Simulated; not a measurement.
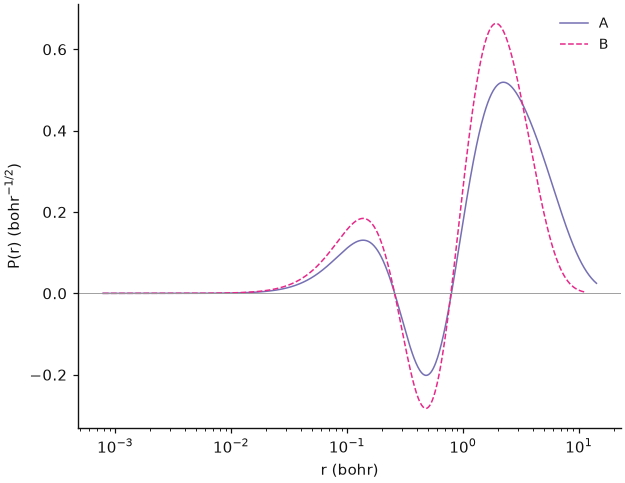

Two charge states of gadolinium were computed: Gd in [Xe] 4f8 5d1 6s1; Gd⁺ in [Xe] 4f7 5d1 6s1. Method: scalar-relativistic Kohn-Sham, LDA (Slater exchange, Perdew-Wang correlation), spin-unpolarised, spherical densities, finite nucleus; computed with the in-house radial solver.

The plot shows P(r) = r R(r) of the 5d orbital in both runs (large components where relativistic).

**Which curve belongs to which run?**

A is Gd in [Xe] 4f8 5d1 6s1 (⟨r⟩ = 3.72 bohr, eigenvalue −1.13 eV); B is Gd⁺ in [Xe] 4f7 5d1 6s1 (⟨r⟩ = 2.55 bohr, eigenvalue −8.64 eV). Fewer electrons screen less, so the orbital shrinks.

Time and hardware: of two timed runs behind this, the shorter took 0.15 s of wall time and the longer 0.16 s, on one thread (processor not recorded).
